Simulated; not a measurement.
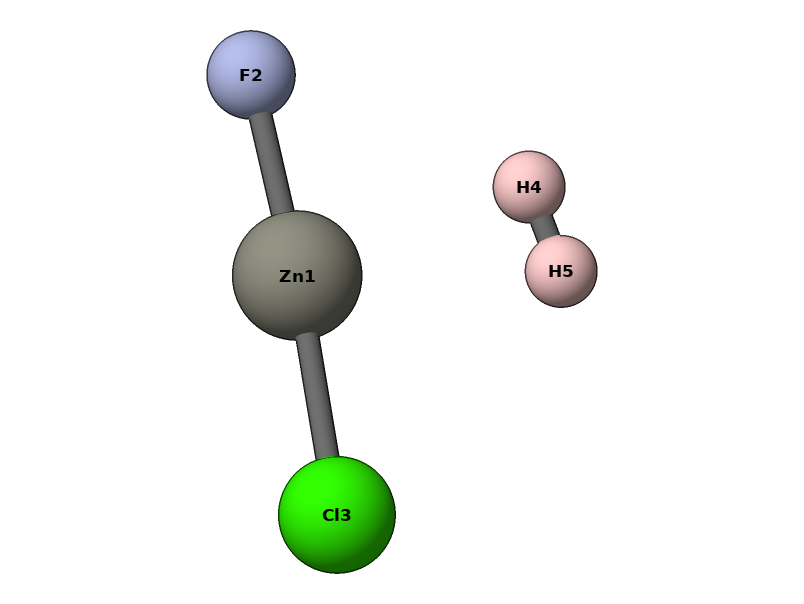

The questions are on Mulliken charges. The computed structure is the end point of a PBE0-D4/def2-TZVP optimisation. Method: RKS PBE0-D4/def2-TZVP.

### Which atom carries the highest charge (most positive or least negative)?

Zn1 (0.76 e).

### And the lowest?

F2 (−0.49 e).

List the Mulliken charges.

```csv
atom,value (e)
Zn1,0.76
F2,−0.49
Cl3,−0.32
H4,0.04
H5,0.01
```

Mulliken values depend strongly on the basis set and can even reverse the polarity of a bond.

Timing: the PBE0-D4/def2-TZVP run behind this (5 atoms in its input) took 16 s on 4 threads of Arm Neoverse V2. The host was shared, and the program was a development build.
